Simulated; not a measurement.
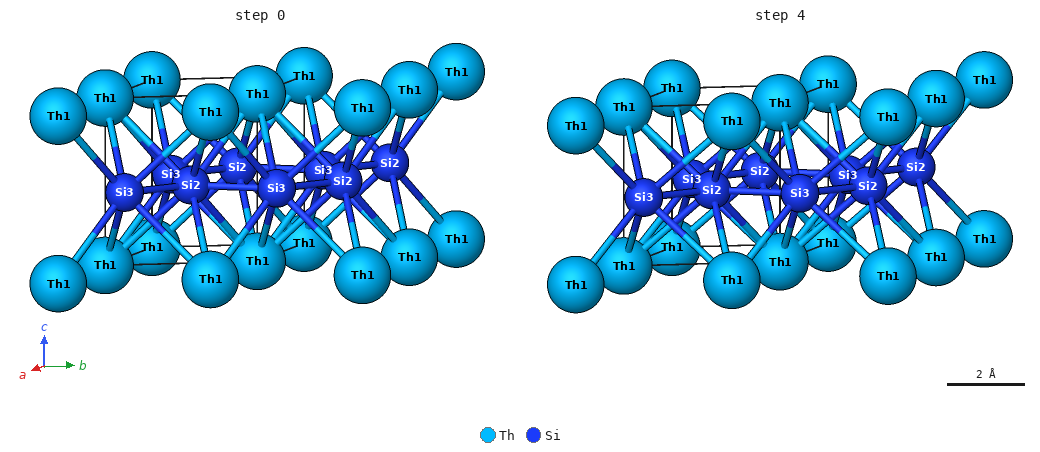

The structure of a crystal of ThSi₂ (a generated structure, set up in P6/mmm) (coarse preliminary run) before (left) and after (right) a relaxation, at one scale.

A ball-and-stick model of the cell of the calculation, repeated 2 × 2 × 1 with one cell outlined, seen slightly off an axis.

These are results of DFT PBE, scalar-relativistic, plane waves, PAW, not measurements.

Input
```yaml
crystal:
  lattice:
    - [4.0905547829, 0.0, 0.0]
    - [-2.0452773915, 3.5425243576, 0.0]
    - [0.0, 0.0, 4.4290975366]
  atoms:
    - { symbol: Th, position: [0.0, 0.0, 0.0] }
    - { symbol: Si, position: [0.3333333333, 0.6666666667, 0.5] }
    - { symbol: Si, position: [0.6666666667, 0.3333333333, 0.5] }
basis:
  ecutwfc: 420
kpoints:
  mp_grid: { grid: [6, 6, 4] }
hamiltonian:
  xc: pbe
scf:
  occupations: { method: gaussian, width: 0.1 }
output:
  forces: true
  stress: true
  eigenvalues: true
relax:
  adjacent_minimum: "off"
  f_tol: 0.03
  max_steps: 40
  cell: { stress_tol: 0.3, fix: [volume] }
```

Command:
```bash
dft run input.yaml --threads 2 --pin off --max-ram 4096MiB --backend cpu --events-out ev --progress --plain --runs-dir out
```

Summarise the run.

No atom moves by more than 0.005 Å relative to the cell. The drawn cell changes at constant volume: a = b 4.091 → 4.199 Å (+2.6 %), c 4.429 → 4.204 Å (−5.1 %). Among the contacts that change: Si2–Si3 2.362 → 2.424 Å, Th1–Si2 3.238 → 3.209 Å. The space group stays P6/mmm (No. 191). After 3 accepted moves (4 points after the start) the energy has fallen by 61.3 meV per cell of the calculation. All forces vanish by symmetry, so only the cell relaxes. Pressure: −4.68 GPa at the start and −4.90 GPa at the end. At 1 point the geometry stayed and the basis and grid were re-selected for the new cell (energy shift of 0.1 meV per cell of the calculation at most each time).

Cost: the PBE fixed-volume relaxation behind this (3 atoms in its input) took 3.5 s on 2 threads of Arm Neoverse V2, with a peak memory of 0.34 GiB. The host was shared with other jobs. The program was a development build.
